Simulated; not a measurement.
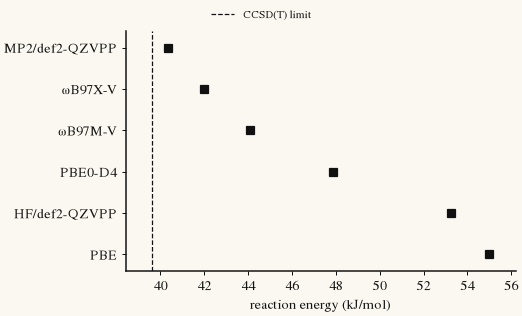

Electronic reaction energy of GeBrCl₃ ([Cl][Ge]([Cl])([Cl])[Br]) + C₃H₉N (CC(C)N) → C₃H₈Cl₃GeN (CC(C)[NH][Ge]([Cl])([Cl])[Cl]) + HBr (Br) (SMILES in brackets) at several levels (functionals in def2-TZVPP unless a basis is named), isolated molecules at PBE0-D4 triple-zeta geometries, minima by their frequencies, no zero-point or thermal terms. The line is frozen-core CCSD(T) at the basis limit (MP2 extrapolated from triple and quadruple zeta, plus CCSD(T) less MP2 in a smaller set). No dispersion term is added to PBE. The distance of MP2/def2-QZVPP to the limit includes basis error.

### Which level comes closest to the line (CCSD(T) limit), and which misses most?

Closest MP2/def2-QZVPP (40.3 kJ/mol), against 39.6 kJ/mol; farthest PBE (55.0 kJ/mol).

### What range do the values span, the line included?

From 39.6 kJ/mol (CCSD(T) limit) to 55.0 kJ/mol (PBE).

Caveats: no scalar relativity up to krypton; outer-core shells are correlated without core-valence functions, which makes the correlated values less sure; one conformer of each flexible molecule.
